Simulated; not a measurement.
SnTe₂

The calculation's input:

```
crystal:
  lattice:
    - [6.8835444999, 0.0, 0.0]
    - [0.0, 6.8835444999, 0.0]
    - [0.0, 0.0, 4.3915896633]
  atoms:
    - { symbol: Sn, position: [0.0, 0.0, 0.0] }
    - { symbol: Sn, position: [0.5, 0.5, 0.5] }
    - { symbol: Te, position: [0.3008231052, 0.3008231052, 0.0] }
    - { symbol: Te, position: [0.1991768948, 0.8008231052, 0.5] }
    - { symbol: Te, position: [0.8008231052, 0.1991768948, 0.5] }
    - { symbol: Te, position: [0.6991768948, 0.6991768948, 0.0] }
kpoints:
  mp_grid: { grid: [4, 4, 6] }
hamiltonian:
  xc: r2scan
  dispersion: rvv10
scf:
  occupations: { method: fermi_dirac, width: 0.03 }
relax:
  f_tol: 0.01
  cell: {}
  max_steps: 120
output:
  write_density: true
  write_potential: true
  elf: true
  volumetric_format: npy
```

Launched as:

```sh
dft run input.yaml --threads 2 --pin off --max-ram 2211MiB --backend cpu --events-out ev --progress --plain --runs-dir out
```

Below, planes, directions and counts refer to the conventional cell (a = 6.91 Å, b = 6.91 Å, c = 4.40 Å, α = 90.00°, β = 90.00°, γ = 90.00°).

The fields are those of the run's last geometry, not of the input's.

Space group P4₂/mnm; started from the rutile prototype, which need not be the ambient phase.

These are results of DFT, r2SCAN+rVV10, plane waves, PAW, not measurements.

In a PAW calculation such maps are meaningful between the atoms, not at the nuclei.

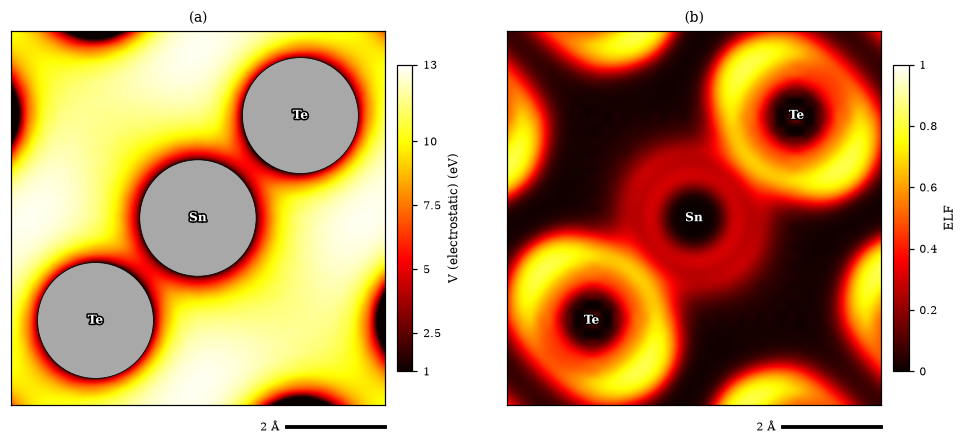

Figure 1. (a) electrostatic potential (local pseudopotential plus Hartree) felt by an electron; (b) electron localisation function on the (001) plane of the conventional cell. Grey discs cover the atomic cores in the potential map.

Question: What does the map show?

Answer: The plane passes through Sn and Te nuclei. Sn–Te (2.95 Å): the ELF peaks at about 0.65 in the valence shell of Te, 1.3 Å from its nucleus, and is about 0.60 at the midpoint. The ELF also peaks beside Te, away from the bonds: lone-pair regions. Outside the cores the potential energy rises away from the atoms and is highest about 2.5 Å from the nearest atoms; its zero is arbitrary.

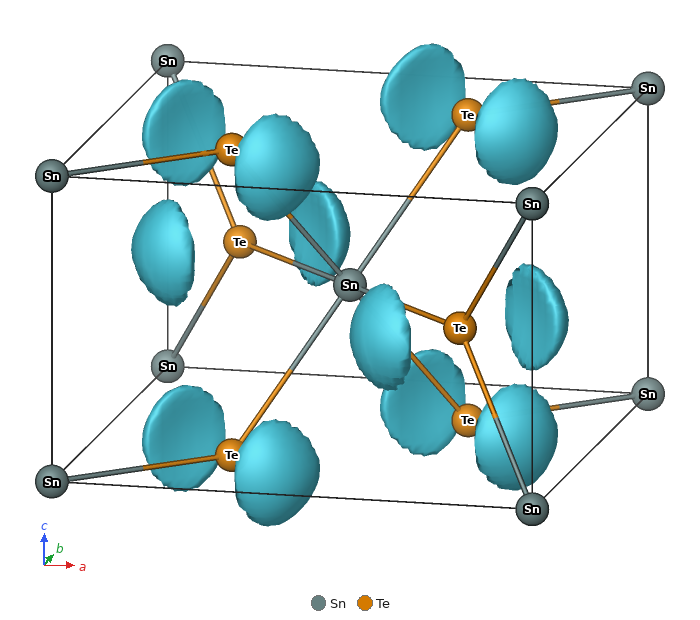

Figure 2. Isosurface of the ELF at 0.75 (cyan), seen at an oblique angle. Core shells and regions of very low density are left out. Sticks mark near contacts.

Question: Where are the electrons localised?

Answer: The surface consists of eight lobes on Te, pointing away from the bonds (lone pairs), counted in one cell of 6 atoms. Regions shared between cells count once. Along the contacts the grid gives the following. Sn–Te (2.93 Å): the ELF peaks at about 0.70 in the valence shell of Te, 1.3 Å from its nucleus, and is about 0.65 at the midpoint.

The r2SCAN+rVV10 relaxation behind this (6 atoms in its input) needed 3.4 min of wall time on 2 threads of Intel Xeon Platinum 8259CL (Skylake/Cascade Lake), with a peak memory of 1.3 GiB. The host was shared with other jobs. The program was a development build.
